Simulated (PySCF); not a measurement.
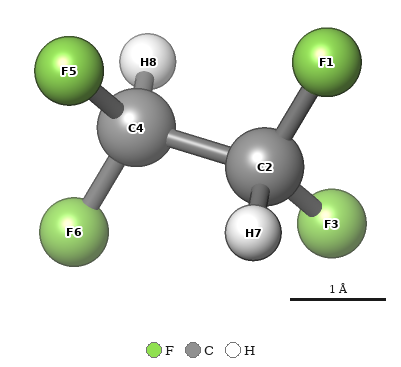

The input geometry (ball-and-stick view, seen at a tilt; atoms are numbered from 1 in the order of the input). Bond lengths as drawn: C–C 1.52 Å, C–F 1.34 Å and C–H 1.10 Å.

## Run report: C₂H₂F₄, NMR shielding calculation

The run: NMR shielding calculation of C₂H₂F₄. Method and program: GIAO B3LYP/pcSseg-2 NMR shielding, non-relativistic, gas phase (PySCF 2.14.0).

The geometry comes from this level: PBE0-D3(BJ)/def2-SVP. Figures and captions count atoms from 1; the log counts them from 0 in places.

Input file:
```
{"job": {"xc": "B3LYP", "basis": "pcSseg-2", "kind": "nmr", "pop": true}, "charge": 0, "multiplicity": 1}
F      1.049365     0.798441    -1.143834
C      0.754447     0.094895    -0.038837
F      1.336547    -1.112479    -0.123730
C     -0.752187    -0.092528     0.032696
F     -1.334310     1.114845     0.117557
F     -1.047084    -0.796067     1.137699
H      1.130349     0.627126     0.852859
H     -1.128070    -0.624818    -0.858974
```

The first line tells a small driver script what to run in PySCF; the rest is the geometry in Å.

Launch command:
```bash
OMP_NUM_THREADS=1 python <driver script> task.json out
```

What the program printed:
```
coarse grid: 7760 points
cycle   1  E = -476.8591761237  dE =  8.908e-01  |g| = 9.738e-01  |ddm| = 1.855e+00
cycle   2  E = -476.6267726555  dE =  2.324e-01  |g| = 1.601e+00  |ddm| = 9.710e-01
cycle   3  E = -476.9987640093  dE = -3.720e-01  |g| = 4.559e-02  |ddm| = 6.103e-01
cycle   4  E = -476.9990518782  dE = -2.879e-04  |g| = 1.007e-02  |ddm| = 2.139e-02
cycle   5  E = -476.9990636868  dE = -1.181e-05  |g| = 1.830e-03  |ddm| = 4.354e-03
cycle   6  E = -476.9990643124  dE = -6.256e-07  |g| = 5.880e-04  |ddm| = 1.529e-03
final grid: 79576 points
cycle   7  E = -476.9907002581  dE = -7.505e-05  |g| = 5.776e-03  |ddm| = 2.647e-02
cycle   8  E = -476.9906938148  dE =  6.443e-06  |g| = 8.845e-03  |ddm| = 5.100e-03
cycle   9  E = -476.9907051350  dE = -1.132e-05  |g| = 2.898e-04  |ddm| = 3.159e-03
cycle  10  E = -476.9907051456  dE = -1.055e-08  |g| = 8.948e-05  |ddm| = 2.016e-04
cycle  11  E = -476.9907051470  dE = -1.410e-09  |g| = 3.517e-05  |ddm| = 7.832e-05
cycle  12  E = -476.9907051472  dE = -2.135e-10  |g| = 7.146e-06  |ddm| = 2.173e-05
```

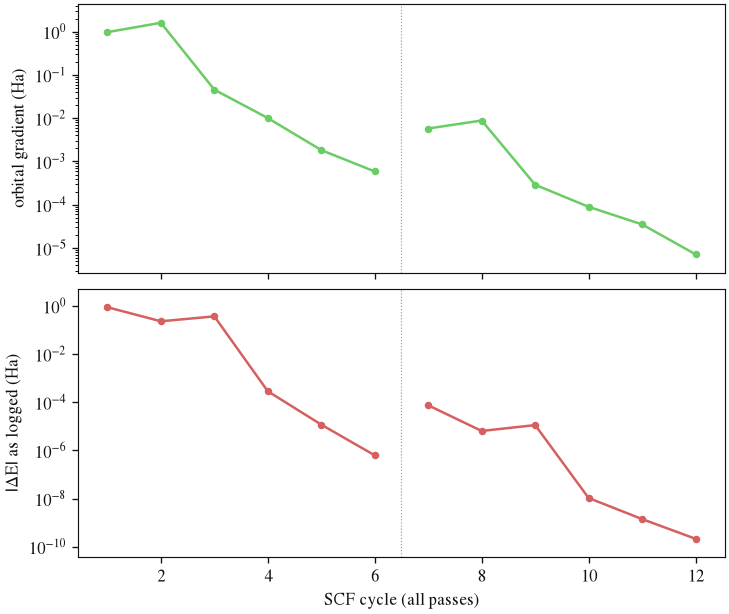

Convergence of the self-consistent field: orbital gradient and size of the energy change against the SCF cycle. The dotted line marks the change from a coarse to the final integration grid. The first 6 cycles use a coarse grid, the final grid takes over at cycle 7, and the field converges after 12 cycles in all.

```
converged SCF energy = -476.9907051472

GIAO shielding tensors (ppm)
atom      isotropic    diamagn.    paramagn.     s11        s22        s33       span
  0 F      320.251     467.263    -147.012    217.527    343.867    399.359    181.832
  1 C       59.935     237.526    -177.591     42.023     68.650     69.132     27.108
  2 F      320.166     467.276    -147.110    217.300    344.046    399.151    181.852
  3 C       59.934     237.515    -177.581     42.023     68.648     69.132     27.110
  4 F      320.165     467.276    -147.110    217.298    344.049    399.149    181.850
  5 F      320.252     467.285    -147.034    217.529    343.863    399.362    181.833
  6 H       25.864      28.355      -2.491     23.916     25.509     28.167      4.251
  7 H       25.864      28.352      -2.488     23.916     25.509     28.167      4.251
```

Summary:

| quantity | value |
| --- | --- |
| outcome | converged |
| total energy | −476.990705 hartree |
| HOMO | −9.70 eV |
| LUMO | 0.57 eV |
| dipole moment | 0.00 D |
| isotropic shielding, F | 320.2 to 320.3 ppm |
| isotropic shielding, C | 59.9 ppm |
| isotropic shielding, H | 25.9 ppm |
| hardware | 1 CPU thread, shared host |
| wall time | 23 s |
| peak memory | 0.94 GiB |

Hardware: one thread of Arm Neoverse V2. The machine was shared with other jobs.
